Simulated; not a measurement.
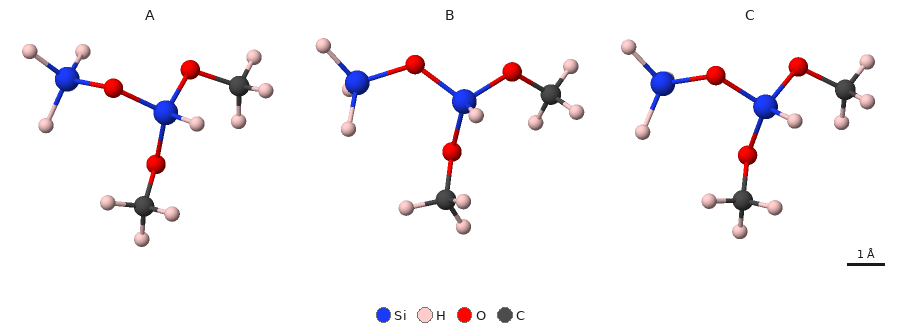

3 geometries from one relaxation of C₂H₁₀O₃Si₂, in shuffled order. The picture is a ball-and-stick view, seen at a tilt.

The run prepares the start of a later molecular dynamics calculation, from a guessed geometry.

Computed with RKS PBE-D4/STO-3G. (no spin polarisation; force threshold 0.02 eV/Å; at most 40 steps)

Q: Put them in the order of the run, from the start to the converged end.

A: B, C, A. They are steps 0, 8, 22, at +16.9 kcal/mol, +1.16 kcal/mol relative to the last. The atom that moves furthest after the best rigid fit is an H atom (1.37 Å). By element the largest moves are H 1.37 Å, O 0.93 Å, C 0.40 Å, Si 0.35 Å. Among the contacts that change: O–Si 1.679 → 1.739 Å, C–O 1.420 → 1.470 Å, O–Si 1.679 → 1.698 Å, C–H 1.110 → 1.121 Å. Among the angles between lasting bonds that change: Si–O–C 125.0° → 109.2°, Si–O–C 125.0° → 109.6°, Si–O–Si 125.0° → 115.2°. Among other motions, groups turn about O–Si by about 75°, O–Si by about 35°, O–Si by about 35°. Over 22 geometry steps the energy falls by 16.9 kcal/mol. Largest force component: 2.6 eV/Å at the start, 0.0067 eV/Å at the end.

Limits of the set-up: STO-3G is a minimal basis, so the numbers are rough.

The PBE-D4/STO-3G relaxation behind this (17 atoms in its input) took 2 min of wall time on one thread of Arm Neoverse V1, with a peak memory of 0.14 GiB. Launch command: `dft run input.yaml --threads 1 --pin off --max-ram 2048MiB --backend cpu --events-out ev --progress --plain --runs-dir out`. The host was shared with other jobs. The program was a development build.
